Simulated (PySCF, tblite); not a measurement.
**boron tribromide (BBr₃): dynamics, then NMR shifts on frames**

Aim: move boron tribromide (BBr₃) (`BrB(Br)Br`) away from its starting geometry and see how NMR shifts follow the geometry.

The runs use tblite 0.8.0 and PySCF 2.14.0, with density-fitted response routines of our own; the level of theory stands in each step. All values are computed, except where a source is named. Atoms are numbered from 0 throughout.

**1. The starting structure**

4 atoms, charge 0, multiplicity 1; geometry from: GFN2-xTB.

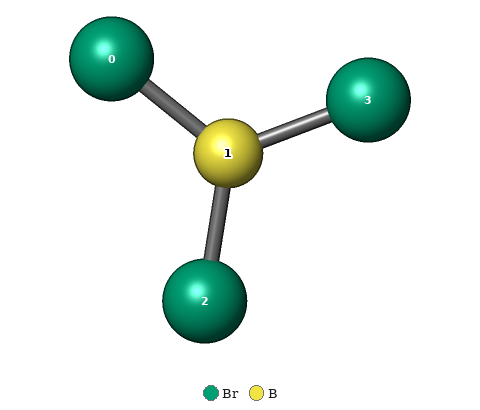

As it starts; bromine teal, boron yellow, atoms numbered.

**2. Thermal motion with GFN2-xTB**

Job settings and geometry (Å):

```
{"job": {"kind": "md", "xc": "GFN2-xTB", "basis": "xTB", "temperature": 400, "steps": 2000, "every": 50, "frames": 5}, "charge": 0, "multiplicity": 1}
Br     1.844563    -0.357369    -0.304558
B      0.002743     0.001145    -0.223522
Br    -0.649934     1.685643    -0.738757
Br    -1.187137    -1.324646     0.372342
```

Level: GFN2-xTB Langevin dynamics, gas phase.

Started as:

```console
> OMP_NUM_THREADS=1 python probes_run.py task.json out
```

This one command runs all jobs of the session in turn.

Standard output:

```text
t/fs     T/K      E/eV
    0.0   164.7   -369.27412
   25.0   161.1   -369.18382
   50.0   321.6   -369.21725
   75.0   266.7   -369.20386
  100.0   413.5   -369.19107
  125.0   456.2   -369.09648
  150.0   460.4   -369.08747
  175.0   420.1   -369.14583
  200.0   398.7   -369.02483
  225.0   462.6   -369.12440
  250.0   518.9   -369.18194
  275.0   389.2   -369.22744
  300.0   366.6   -369.21283
  325.0   351.3   -369.20594
  350.0   292.7   -369.21328
  375.0   328.0   -369.23229
  400.0   155.0   -369.20208
  425.0   233.8   -369.14854
  450.0   125.8   -369.14938
  475.0   208.5   -369.15509
  500.0   284.1   -369.20036
  525.0   244.7   -369.24323
  550.0   375.4   -369.22587
  575.0   291.0   -369.20887
  600.0   124.9   -369.18952
  625.0   232.9   -369.24412
  650.0   310.4   -369.21428
  675.0   372.7   -369.17857
  700.0   324.8   -369.11012
  725.0   265.1   -369.13287
  750.0   515.2   -369.20974
  775.0   275.3   -369.14609
  800.0   477.4   -369.24966
  825.0   250.8   -369.17790
  850.0   276.5   -369.19792
  875.0   555.0   -369.13433
  900.0   401.4   -369.16301
  925.0   320.7   -369.07747
  950.0   466.2   -369.17693
  975.0   454.1   -369.14287
 1000.0   560.6   -369.24223
```

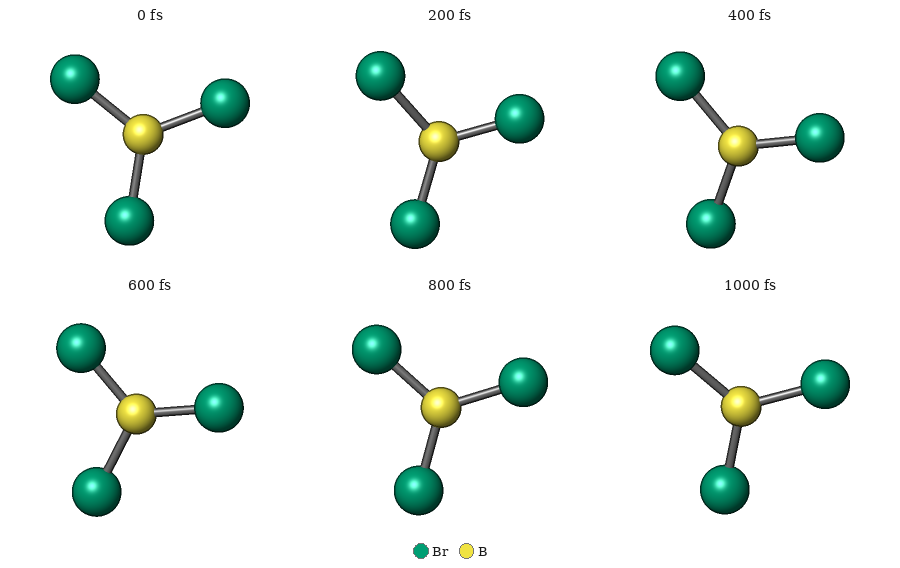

Frames of the run.

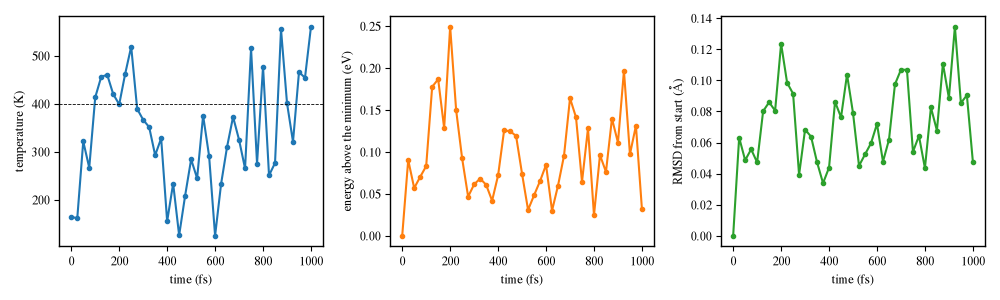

Temperature, potential energy and distance from the start.

Positions (Å) and forces (eV/Å) at 1000 fs:

```xyz
4

Br    1.560   -0.703    0.158   -0.601    0.060   -0.185
B    -0.306   -0.415   -0.164    0.201    0.254    0.214
Br   -0.924    1.141   -1.046    0.250   -0.192    0.005
Br   -1.607   -1.553    0.569    0.150   -0.123   -0.034
```

**3. NMR shieldings: 250 fs, PBE0/pcSseg-1**

Job settings and geometry (Å):

```
{"job": {"kind": "nmr", "xc": "PBE0", "basis": "pcSseg-1", "pop": false}, "charge": 0, "multiplicity": 1}
Br     1.452200    -0.583800     0.137600
B     -0.313600     0.074100    -0.067600
Br    -0.795000     1.590300    -1.129500
Br    -1.717500    -1.078800     0.391600
```

Level: GIAO PBE0/pcSseg-1 NMR shielding, non-relativistic, gas phase.

Standard output:

```text
coarse grid: 27176 points
cycle   1  E = -7745.6193197955  dE = -3.093e+00  |g| = 1.192e+00  |ddm| = 2.451e+00
cycle   2  E = -7745.6109031535  dE =  8.417e-03  |g| = 6.477e-01  |ddm| = 6.374e-01
cycle   3  E = -7745.6398483714  dE = -2.895e-02  |g| = 2.778e-01  |ddm| = 5.965e-01
cycle   4  E = -7745.6622381400  dE = -2.239e-02  |g| = 8.824e-02  |ddm| = 3.031e-01
cycle   5  E = -7745.6637418335  dE = -1.504e-03  |g| = 4.899e-03  |ddm| = 7.054e-02
cycle   6  E = -7745.6637461537  dE = -4.320e-06  |g| = 1.104e-03  |ddm| = 6.715e-03
final grid: 50432 points
cycle   7  E = -7745.6637121804  dE =  3.511e-08  |g| = 1.295e-03  |ddm| = 2.444e-03
cycle   8  E = -7745.6637118068  dE =  3.736e-07  |g| = 1.805e-03  |ddm| = 2.731e-03
cycle   9  E = -7745.6637124730  dE = -6.662e-07  |g| = 2.208e-04  |ddm| = 1.628e-03
cycle  10  E = -7745.6637124857  dE = -1.272e-08  |g| = 2.551e-05  |ddm| = 2.012e-04
cycle  11  E = -7745.6637124859  dE = -1.746e-10  |g| = 6.644e-06  |ddm| = 3.135e-05
converged SCF energy = -7745.6637124859

GIAO shielding tensors (ppm)
atom      isotropic    diamagn.    paramagn.     s11        s22        s33       span
  0 Br    1898.190    3122.917   -1224.726   1246.880   2136.099   2311.592   1064.712
  1 B       32.142     186.663    -154.521     10.409     12.768     73.249     62.840
  2 Br    1877.157    3122.564   -1245.407   1213.976   2098.810   2318.684   1104.708
  3 Br    1810.953    3122.441   -1311.488   1187.294   2039.355   2206.211   1018.918
```

Run time: 15 s. Hardware: 1 thread of Arm Neoverse V1, shared host; peak memory 0.71 GiB.

The references, computed at this level on geometries of the same kind, shield at (ppm): 11B BF3·OEt2 100.1, 79Br HBr 2622. Their shielding less the atom's gives the shift. The references are single molecules in the gas phase. Each atom is listed at this fixed geometry, with no averaging over motion; a spectrum would average atoms that exchange fast.

| atoms | environment | σ (ppm) | δ (ppm) |
| --- | --- | --- | --- |
| Br3 | bromine bonded to B | 1811 | 811 |
| Br2 | bromine bonded to B | 1877 | 745 |
| Br0 | bromine bonded to B | 1898 | 724 |
| B1 | boron bonded to 3 Br | 32.1 | 67.9 |

The fields below are evaluated on a grid from the run's orbitals.

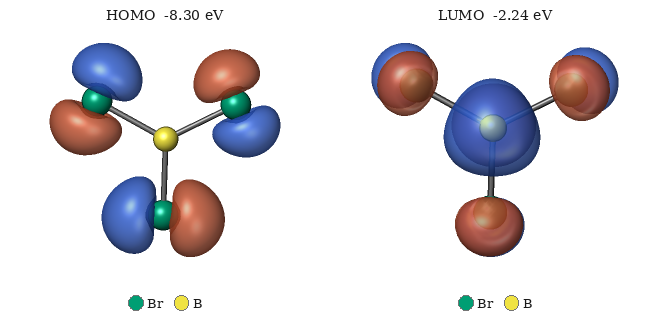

Frontier orbitals at PBE0/pcSseg-1; each surface holds 70 % of the orbital's density, blue and red mark the sign.

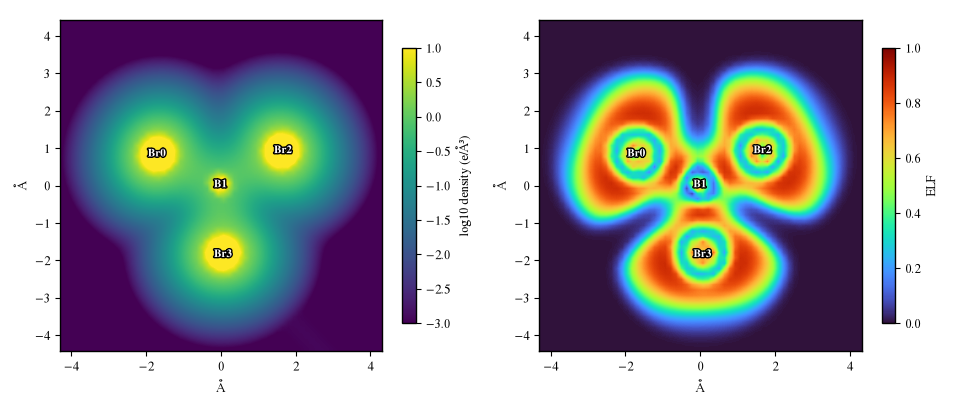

Density (left) and ELF (right) in a plane through or near 4 of the atoms.

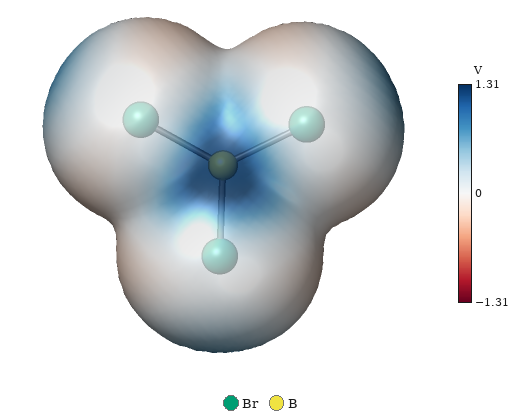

Electrostatic potential on the surface of density 0.002 e/bohr³; red is low, blue high. It runs from -0.24 V near Br2 to 1.31 V near B1.

**4. Shielding tensors: 425 fs, PBE0/pcSseg-1**

Job settings and geometry (Å):

```
{"job": {"kind": "nmr", "xc": "PBE0", "basis": "pcSseg-1", "pop": false}, "charge": 0, "multiplicity": 1}
Br     1.265700    -0.803900    -0.097200
B     -0.396100     0.059900    -0.209100
Br    -0.933100     1.455700    -1.306400
Br    -1.849400    -0.837600     0.786300
```

With the program's defaults for keys left out, this is: GIAO PBE0/pcSseg-1 NMR shielding, non-relativistic, gas phase.

Standard output:

```text
coarse grid: 27176 points
cycle   1  E = -7745.6164384714  dE = -3.109e+00  |g| = 1.194e+00  |ddm| = 2.456e+00
cycle   2  E = -7745.6051310594  dE =  1.131e-02  |g| = 6.581e-01  |ddm| = 6.785e-01
cycle   3  E = -7745.6364771487  dE = -3.135e-02  |g| = 2.903e-01  |ddm| = 6.361e-01
cycle   4  E = -7745.6611110305  dE = -2.463e-02  |g| = 8.791e-02  |ddm| = 3.158e-01
cycle   5  E = -7745.6625589638  dE = -1.448e-03  |g| = 6.902e-03  |ddm| = 7.061e-02
cycle   6  E = -7745.6625656170  dE = -6.653e-06  |g| = 2.400e-03  |ddm| = 8.829e-03
final grid: 50432 points
cycle   7  E = -7745.6625272211  dE =  5.702e-07  |g| = 2.904e-03  |ddm| = 4.924e-03
cycle   8  E = -7745.6625257446  dE =  1.477e-06  |g| = 3.819e-03  |ddm| = 6.077e-03
cycle   9  E = -7745.6625285910  dE = -2.846e-06  |g| = 4.781e-04  |ddm| = 3.578e-03
cycle  10  E = -7745.6625286484  dE = -5.736e-08  |g| = 1.531e-05  |ddm| = 4.314e-04
cycle  11  E = -7745.6625286484  dE = -6.366e-11  |g| = 2.032e-06  |ddm| = 2.102e-05
converged SCF energy = -7745.6625286484

GIAO shielding tensors (ppm)
atom      isotropic    diamagn.    paramagn.     s11        s22        s33       span
  0 Br    1910.893    3122.829   -1211.936   1287.017   2173.477   2272.185    985.168
  1 B       31.978     186.737    -154.759      1.703     22.392     71.840     70.137
  2 Br    1924.487    3122.171   -1197.684   1314.718   2189.296   2269.445    954.727
  3 Br    1739.917    3122.813   -1382.896   1049.111   1856.069   2314.570   1265.460
```

Wall time 10 s (1 thread of Arm Neoverse V1, shared host); peak memory 0.78 GiB.

In short: δ Br3 882, Br0 711, Br2 698, B1 68.1 ppm.

**5. Shielding tensors: 625 fs, PBE0/pcSseg-1**

Job settings and geometry (Å):

```
{"job": {"kind": "nmr", "xc": "PBE0", "basis": "pcSseg-1", "pop": false}, "charge": 0, "multiplicity": 1}
Br     1.200900    -1.094400    -0.090300
B     -0.503000    -0.368000    -0.192900
Br    -0.675300     1.250500    -1.091700
Br    -1.929300    -1.178700     0.745500
```

Level: GIAO PBE0/pcSseg-1 NMR shielding, non-relativistic, gas phase.

Standard output:

```text
coarse grid: 27176 points
cycle   1  E = -7745.6252021935  dE = -3.025e+00  |g| = 1.190e+00  |ddm| = 2.499e+00
cycle   2  E = -7745.6242537702  dE =  9.484e-04  |g| = 6.270e-01  |ddm| = 5.818e-01
cycle   3  E = -7745.6489356074  dE = -2.468e-02  |g| = 2.389e-01  |ddm| = 5.208e-01
cycle   4  E = -7745.6641674342  dE = -1.523e-02  |g| = 8.859e-02  |ddm| = 2.637e-01
cycle   5  E = -7745.6658304166  dE = -1.663e-03  |g| = 4.645e-03  |ddm| = 7.201e-02
cycle   6  E = -7745.6658343397  dE = -3.923e-06  |g| = 8.122e-04  |ddm| = 6.346e-03
final grid: 50432 points
cycle   7  E = -7745.6658203076  dE =  1.836e-08  |g| = 9.537e-04  |ddm| = 1.883e-03
cycle   8  E = -7745.6658200861  dE =  2.216e-07  |g| = 1.351e-03  |ddm| = 1.977e-03
cycle   9  E = -7745.6658204728  dE = -3.868e-07  |g| = 1.510e-04  |ddm| = 1.186e-03
cycle  10  E = -7745.6658204784  dE = -5.588e-09  |g| = 1.645e-05  |ddm| = 1.329e-04
cycle  11  E = -7745.6658204785  dE = -8.731e-11  |g| = 2.832e-06  |ddm| = 1.916e-05
converged SCF energy = -7745.6658204785

GIAO shielding tensors (ppm)
atom      isotropic    diamagn.    paramagn.     s11        s22        s33       span
  0 Br    1885.329    3123.043   -1237.714   1282.295   2159.097   2214.595    932.300
  1 B       34.914     188.039    -153.125     13.010     15.401     76.331     63.322
  2 Br    1915.852    3122.883   -1207.031   1306.401   2193.349   2247.806    941.405
  3 Br    1944.913    3122.453   -1177.540   1309.394   2212.997   2312.347   1002.952
```

Run time: 10 s. Hardware: 1 thread of Arm Neoverse V1, shared host; peak memory 0.78 GiB.

In short: δ Br0 737, Br2 706, Br3 677, B1 65.2 ppm.

**6. Shielding tensors: 800 fs, PBE0/pcSseg-1**

Job settings and geometry (Å):

```
{"job": {"kind": "nmr", "xc": "PBE0", "basis": "pcSseg-1", "pop": false}, "charge": 0, "multiplicity": 1}
Br     1.485000    -0.799100    -0.180300
B     -0.310700    -0.347700    -0.100700
Br    -0.787600     1.313600    -0.810700
Br    -1.532000    -1.495600     0.746500
```

Level: GIAO PBE0/pcSseg-1 NMR shielding, non-relativistic, gas phase.

Standard output:

```text
coarse grid: 27176 points
cycle   1  E = -7745.6256848470  dE = -3.021e+00  |g| = 1.190e+00  |ddm| = 2.503e+00
cycle   2  E = -7745.6251267825  dE =  5.581e-04  |g| = 6.260e-01  |ddm| = 5.786e-01
cycle   3  E = -7745.6495917518  dE = -2.446e-02  |g| = 2.366e-01  |ddm| = 5.164e-01
cycle   4  E = -7745.6644286980  dE = -1.484e-02  |g| = 8.856e-02  |ddm| = 2.611e-01
cycle   5  E = -7745.6660998797  dE = -1.671e-03  |g| = 4.634e-03  |ddm| = 7.202e-02
cycle   6  E = -7745.6661037819  dE = -3.902e-06  |g| = 8.018e-04  |ddm| = 6.329e-03
final grid: 50432 points
cycle   7  E = -7745.6660812844  dE =  2.139e-08  |g| = 9.552e-04  |ddm| = 1.861e-03
cycle   8  E = -7745.6660810649  dE =  2.195e-07  |g| = 1.350e-03  |ddm| = 1.981e-03
cycle   9  E = -7745.6660814494  dE = -3.844e-07  |g| = 1.508e-04  |ddm| = 1.184e-03
cycle  10  E = -7745.6660814550  dE = -5.604e-09  |g| = 1.646e-05  |ddm| = 1.329e-04
cycle  11  E = -7745.6660814550  dE = -6.730e-11  |g| = 3.255e-06  |ddm| = 1.955e-05
converged SCF energy = -7745.6660814550

GIAO shielding tensors (ppm)
atom      isotropic    diamagn.    paramagn.     s11        s22        s33       span
  0 Br    1885.803    3122.876   -1237.073   1285.550   2168.946   2202.913    917.363
  1 B       35.094     187.730    -152.637     14.088     14.639     76.554     62.466
  2 Br    1916.663    3122.899   -1206.236   1301.825   2193.928   2254.237    952.411
  3 Br    1954.527    3122.418   -1167.891   1328.946   2239.016   2295.617    966.671
```

Run time: 10 s. Hardware: 1 thread of Arm Neoverse V1, shared host; peak memory 0.78 GiB.

Key values: δ Br0 736, Br2 705, Br3 668, B1 65.0 ppm.

**7. NMR shieldings: 1000 fs, PBE0/pcSseg-1**

Job settings and geometry (Å):

```
{"job": {"kind": "nmr", "xc": "PBE0", "basis": "pcSseg-1", "pop": false}, "charge": 0, "multiplicity": 1}
Br     1.560000    -0.702500     0.158300
B     -0.306000    -0.414800    -0.163700
Br    -0.923600     1.141300    -1.045700
Br    -1.606800    -1.552600     0.568700
```

With the program's defaults for keys left out, this is: GIAO PBE0/pcSseg-1 NMR shielding, non-relativistic, gas phase.

Standard output:

```text
coarse grid: 27176 points
cycle   1  E = -7745.6228556576  dE = -3.102e+00  |g| = 1.193e+00  |ddm| = 2.459e+00
cycle   2  E = -7745.6152289404  dE =  7.627e-03  |g| = 6.464e-01  |ddm| = 6.304e-01
cycle   3  E = -7745.6438390543  dE = -2.861e-02  |g| = 2.735e-01  |ddm| = 5.885e-01
cycle   4  E = -7745.6654092705  dE = -2.157e-02  |g| = 8.854e-02  |ddm| = 2.987e-01
cycle   5  E = -7745.6669391615  dE = -1.530e-03  |g| = 4.823e-03  |ddm| = 7.095e-02
cycle   6  E = -7745.6669433857  dE = -4.224e-06  |g| = 1.006e-03  |ddm| = 6.605e-03
final grid: 50432 points
cycle   7  E = -7745.6669391282  dE =  2.188e-08  |g| = 1.170e-03  |ddm| = 2.265e-03
cycle   8  E = -7745.6669388065  dE =  3.217e-07  |g| = 1.646e-03  |ddm| = 2.423e-03
cycle   9  E = -7745.6669393686  dE = -5.621e-07  |g| = 1.994e-04  |ddm| = 1.461e-03
cycle  10  E = -7745.6669393788  dE = -1.018e-08  |g| = 2.192e-05  |ddm| = 1.779e-04
cycle  11  E = -7745.6669393789  dE = -1.219e-10  |g| = 3.520e-06  |ddm| = 2.513e-05
converged SCF energy = -7745.6669393789

GIAO shielding tensors (ppm)
atom      isotropic    diamagn.    paramagn.     s11        s22        s33       span
  0 Br    1909.922    3123.050   -1213.127   1253.284   2155.385   2321.098   1067.813
  1 B       32.559     187.136    -154.577     11.445     14.042     72.189     60.744
  2 Br    1870.199    3122.900   -1252.701   1237.258   2120.188   2253.153   1015.895
  3 Br    1872.404    3122.290   -1249.886   1251.486   2135.899   2229.826    978.340
```

It took 11 s on 1 thread of Arm Neoverse V1, shared host; peak memory 0.78 GiB.

In short: δ Br2 752, Br3 750, Br0 712, B1 67.5 ppm.

**8. Side by side: NMR shifts**

Shifts (ppm), with basis size and wall time:

| frame | Br3 | Br2 | Br0 | B1 | functions | time |
| --- | --- | --- | --- | --- | --- | --- |
| 250 fs | 811 | 745 | 724 | 67.9 | 140 | 15 s |
| 425 fs | 882 | 698 | 711 | 68.1 | 140 | 10 s |
| 625 fs | 677 | 706 | 737 | 65.2 | 140 | 10 s |
| 800 fs | 668 | 705 | 736 | 65.0 | 140 | 10 s |
| 1000 fs | 750 | 752 | 712 | 67.5 | 140 | 11 s |

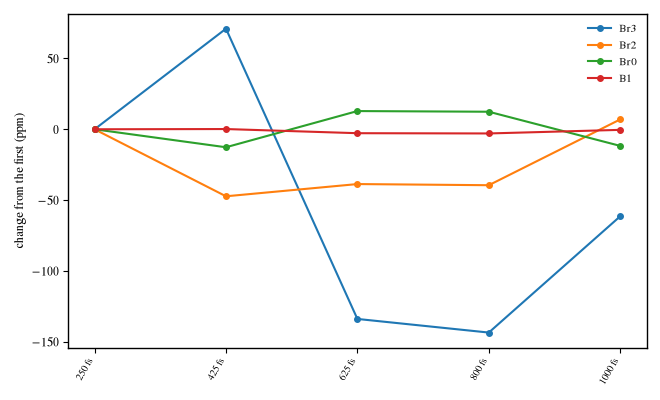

How the tabulated atoms move from run to run.

**9. Outcome**

```
                                           quantity               value
                                         thermostat               400 K
                      mean temperature, second half               351 K
            mean potential energy above the minimum             0.09 eV
    79Br shifts against HBr (PBE0/pcSseg-1, 250 fs)   811, 745, 724 ppm
11B shifts against BF3·OEt2 (PBE0/pcSseg-1, 250 fs)            67.9 ppm
              surface potential, least and greatest  -0.24 V and 1.31 V
                          range of the shift of Br3      668 to 882 ppm
```

In the second half the potential energy averages 0.09 eV above the minimum; equipartition over 6 harmonic modes at 400 K would give 0.10 eV. With 4 atoms the temperature swings widely (125 to 561 K). Shifts at one fixed geometry are not the observed spectrum, which averages over the motion. By nearest atom (PBE0/pcSseg-1), the HOMO sits on Br3 42 %; Br2 32 % and the LUMO on B1 60 %; Br0, Br2, Br3 about 13 % each. Across the 5 runs the shift of Br3 moves most, between 668 (800 fs) and 882 ppm (425 fs). Spin-orbit coupling is left out, which matters for shieldings and couplings at and beside the heavy atoms.
